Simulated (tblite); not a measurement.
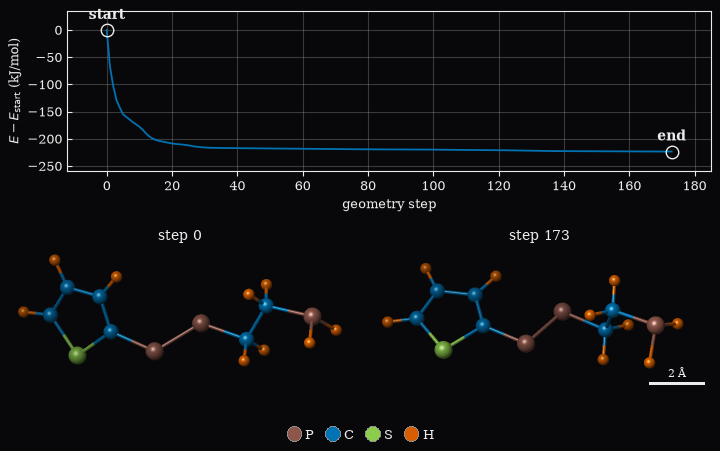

First and last geometry of a relaxation of C6H9P3S, with the history of the run. Style: ball-and-stick. Shown at a tilt.

Level of theory: GFN2-xTB geometry optimisation, gas phase in tblite 0.8.0. 

**What do the curves and the structures tell?**

It converged. The largest moves after the best rigid fit, 1.73 Å, are those of S and H atoms. Largest moves by element: H 1.73 Å, S 1.72 Å, C 0.94 Å, P 0.85 Å. Some distances before and after: C–P 1.856 → 1.791 Å, H–P 1.460 → 1.395 Å, C–C 1.342 → 1.404 Å, P–P 1.978 → 2.038 Å. Bond angles that change, for instance: C–P–P 125.4° → 97.5°, P–P–C 121.0° → 100.8°, H–P–H 110.7° → 91.8°. Among other motions, torsion angles change about C–P by about 60°, C–P by about 35°. After 173 geometry steps the energy has fallen by 223.3 kJ/mol. The run took 1.9 s on 1 thread of Arm Neoverse V2 (shared host).
